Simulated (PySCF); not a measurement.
## Spin–spin coupling calculation of C4H9ClO

The run: spin–spin coupling calculation of C4H9ClO (2-chloro-1-methoxypropane). Method and program: BP86/STO-3G indirect spin-spin coupling, non-relativistic, gas phase (PySCF 2.14.0).

The geometry comes from this level: GFN2-xTB. Figures and captions count atoms from 1; the log counts them from 0 in places.

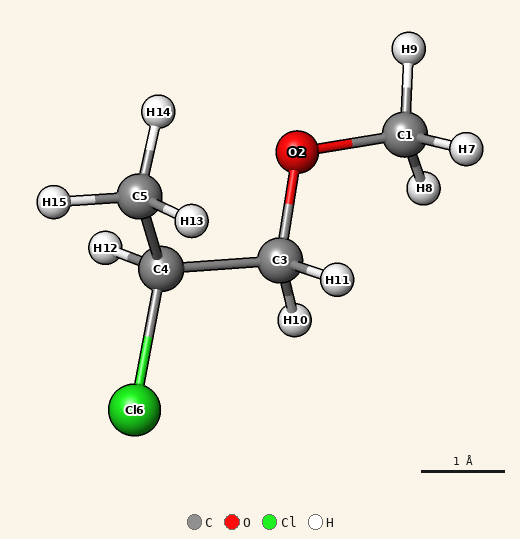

**Figure 1.** The structure (ball-and-stick view, seen at a tilt; atoms are numbered from 1 in the order of the input). Bond lengths as drawn: C–C 1.52 Å, C–Cl 1.79 Å, C–H 1.09 to 1.10 Å and C–O 1.40 to 1.41 Å.

### The input
```
{"job": {"kind": "j", "xc": "BP86", "basis": "STO-3G"}, "charge": 0, "multiplicity": 1}
C     -2.052052     0.880241    -0.773088
O     -1.127940     0.214631     0.049607
C      0.000673    -0.247896    -0.653986
C      0.920880    -0.945435     0.342038
C      1.478206     0.010704     1.377662
Cl     2.258940    -1.696408    -0.575935
H     -1.600474     1.758245    -1.251071
H     -2.441475     0.216729    -1.554963
H     -2.866995     1.198392    -0.126475
H     -0.302452    -0.952237    -1.444385
H      0.530397     0.592557    -1.129367
H      0.379139    -1.762704     0.823464
H      2.069959     0.788174     0.900085
H      0.644907     0.470930     1.902740
H      2.103873    -0.517934     2.091761
```

The first line tells a small driver script what to run in PySCF; the rest is the geometry in Å.

Machine: 1 CPU thread, shared host.

Run as:
```bash
OMP_NUM_THREADS=1 python <driver script> task.json out
```

### Output
```
coarse grid: 12640 points
cycle   1  E = -685.3223973693  dE =  2.166e-01  |g| = 4.384e-01  |ddm| = 4.677e+00
cycle   2  E = -685.2542941467  dE =  6.810e-02  |g| = 6.786e-01  |ddm| = 1.640e+00
cycle   3  E = -685.3901437970  dE = -1.358e-01  |g| = 3.618e-02  |ddm| = 9.446e-01
cycle   4  E = -685.3906107791  dE = -4.670e-04  |g| = 1.566e-02  |ddm| = 8.387e-02
cycle   5  E = -685.3906761020  dE = -6.532e-05  |g| = 4.527e-03  |ddm| = 2.368e-02
cycle   6  E = -685.3906831070  dE = -7.005e-06  |g| = 9.621e-04  |ddm| = 6.803e-03
final grid: 116136 points
cycle   7  E = -685.3297530258  dE = -4.212e-06  |g| = 4.221e-03  |ddm| = 1.329e-02
cycle   8  E = -685.3297477001  dE =  5.326e-06  |g| = 5.973e-03  |ddm| = 1.318e-02
cycle   9  E = -685.3297582071  dE = -1.051e-05  |g| = 2.487e-04  |ddm| = 7.779e-03
cycle  10  E = -685.3297582273  dE = -2.025e-08  |g| = 5.410e-05  |ddm| = 4.222e-04
cycle  11  E = -685.3297582284  dE = -1.051e-09  |g| = 9.256e-06  |ddm| = 1.038e-04
cycle  12  E = -685.3297582284  dE = -3.081e-11  |g| = 4.105e-06  |ddm| = 2.035e-05
```

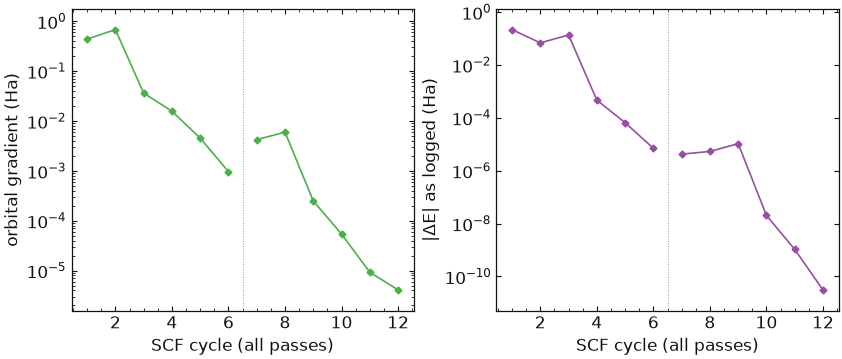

**Figure 2.** Convergence of the self-consistent field: orbital gradient and size of the energy change against the SCF cycle. The dotted line marks the change from a coarse to the final integration grid. The first 6 cycles use a coarse grid, the final grid takes over at cycle 7, and the field converges after 12 cycles in all.

```
converged SCF energy = -685.3297582284

Indirect spin-spin couplings (Hz)
  i      j    bonds     total        FC       PSO       DSO        SD
  0 C    1 O    1     22.294    20.988     1.451    -0.145         -
  0 C    2 C    2     -1.383    -1.229    -0.133    -0.022         -
  0 C    3 C    3      3.089     3.144     0.017    -0.073         -
  0 C    6 H    1    100.995   100.383    -0.255     0.867         -
  0 C    7 H    1    101.367   100.758    -0.255     0.864         -
  0 C    8 H    1    107.233   106.612    -0.219     0.840         -
  0 C    9 H    3      0.509     0.580    -0.072     0.001         -
  0 C   10 H    3      0.482     0.552    -0.076     0.006         -
  0 C   11 H    4     -0.488    -0.239     0.029    -0.279         -
  0 C   14 H    5     -0.206     0.050     0.048    -0.304         -
  1 O    2 C    1     22.922    21.539     1.559    -0.176         -
  1 O    3 C    2     -6.705    -6.716     0.051    -0.040         -
  1 O    4 C    3     -0.200    -0.194     0.012    -0.018         -
  1 O    6 H    2     -1.971    -1.787    -0.270     0.087         -
  1 O    7 H    2     -1.923    -1.734    -0.277     0.089         -
  1 O    8 H    2    -10.731   -10.494    -0.288     0.051         -
  1 O    9 H    2     -2.481    -2.245    -0.262     0.026         -
  1 O   10 H    2     -2.335    -2.096    -0.261     0.022         -
  1 O   11 H    3      0.247     0.428    -0.080    -0.101         -
  2 C    3 C    1     26.963    27.476    -0.823     0.310         -
  2 C    4 C    2     -0.862    -0.854    -0.046     0.037         -
  2 C    6 H    3      0.609     0.640    -0.071     0.039         -
  2 C    7 H    3      0.501     0.540    -0.068     0.029         -
  2 C    8 H    3      6.453     6.968     0.054    -0.568         -
  2 C    9 H    1    104.453   103.503    -0.310     1.260         -
  2 C   10 H    1    103.940   102.984    -0.320     1.276         -
  2 C   11 H    2     -3.191    -3.234    -0.046     0.088         -
  2 C   12 H    3      1.216     1.109    -0.022     0.129         -
  2 C   13 H    3      0.619     0.568    -0.048     0.099         -
  2 C   14 H    3      4.058     4.347     0.086    -0.374         -
  3 C    4 C    1     24.926    25.696    -1.024     0.254         -
  3 C    6 H    4     -0.450    -0.294     0.046    -0.202         -
  3 C    7 H    4     -0.447    -0.297     0.045    -0.195         -
  3 C    9 H    2     -3.064    -3.082    -0.087     0.105         -
  3 C   10 H    2     -3.436    -3.463    -0.086     0.113         -
  3 C   11 H    1    112.386   111.694    -0.641     1.332         -
  3 C   12 H    2     -4.770    -4.691    -0.107     0.029         -
  3 C   13 H    2     -1.045    -1.155     0.052     0.059         -
  3 C   14 H    2     -4.140    -4.043    -0.100     0.004         -
  4 C    7 H    5     -0.179     0.033     0.048    -0.260         -
  4 C    8 H    5     -0.155    -0.008     0.021    -0.168         -
  4 C    9 H    3      3.347     3.685     0.079    -0.416         -
  4 C   10 H    3      1.324     1.231    -0.020     0.113         -
  4 C   11 H    2     -2.409    -2.266    -0.075    -0.068         -
  4 C   12 H    1    102.016   101.282    -0.130     0.864         -
  4 C   13 H    1     98.861    98.134    -0.131     0.858         -
  4 C   14 H    1    102.325   101.623    -0.123     0.825         -
  6 H    7 H    2     -6.707    -4.942     0.487    -2.252         -
  6 H    8 H    2    -10.191    -8.299     0.542    -2.434         -
  6 H    9 H    4      0.505     0.943     0.124    -0.562         -
  6 H   10 H    4      3.024     1.737    -0.363     1.650         -
  6 H   11 H    5     -1.019     0.002     0.268    -1.290         -
  6 H   13 H    6     -0.173     0.004    -0.008    -0.168         -
  6 H   14 H    6     -0.766     0.003     0.198    -0.967         -
  7 H    8 H    2    -10.096    -8.192     0.546    -2.450         -
  7 H    9 H    4      3.005     1.754    -0.342     1.593         -
  7 H   10 H    4      0.528     0.987     0.122    -0.581         -
  7 H   11 H    5     -0.420     0.025     0.093    -0.538         -
  7 H   12 H    6     -0.746    -0.008     0.200    -0.939         -
  7 H   13 H    6     -0.833    -0.009     0.180    -1.004         -
  7 H   14 H    6     -0.892     0.006     0.233    -1.131         -
  8 H    9 H    4     -2.003    -0.557     0.314    -1.760         -
  8 H   10 H    4     -1.974    -0.543     0.302    -1.732         -
  8 H   11 H    5     -0.696     0.001     0.112    -0.809         -
  8 H   12 H    6     -0.609    -0.002     0.120    -0.727         -
  8 H   14 H    6     -0.741     0.002     0.165    -0.908         -
  9 H   10 H    2     -6.067    -5.137     0.352    -1.283         -
  9 H   11 H    3      1.991     1.853     0.025     0.113         -
  9 H   12 H    4     -1.430    -0.359     0.321    -1.393         -
  9 H   13 H    4     -1.503    -0.238     0.378    -1.643         -
 10 H   11 H    3      8.389    10.307     0.570    -2.489         -
 10 H   12 H    4      1.286    -0.089    -0.350     1.725         -
 10 H   13 H    4     -0.261    -0.116     0.046    -0.191         -
 10 H   14 H    4     -1.510    -0.413     0.338    -1.435         -
 11 H   12 H    3      8.784    10.801     0.574    -2.591         -
 11 H   13 H    3      1.181     1.213     0.069    -0.100         -
 11 H   14 H    3      2.505     2.497     0.020    -0.011         -
 12 H   13 H    2    -12.237   -10.621     0.548    -2.164         -
 12 H   14 H    2    -11.476    -9.840     0.594    -2.230         -
 13 H   14 H    2    -12.200   -10.475     0.585    -2.310         -
```

### Summary

- outcome: converged
- total energy: −685.329758 hartree
- HOMO: −2.57 eV
- LUMO: 2.86 eV
- dipole moment: 1.96 D
- wall time: 5.5 s
- peak memory: 0.36 GiB

### Remarks

Settings chosen away from the usual ones: BP86/STO-3G.

Hardware used: one thread of Arm Neoverse V1. The machine was shared with other jobs.
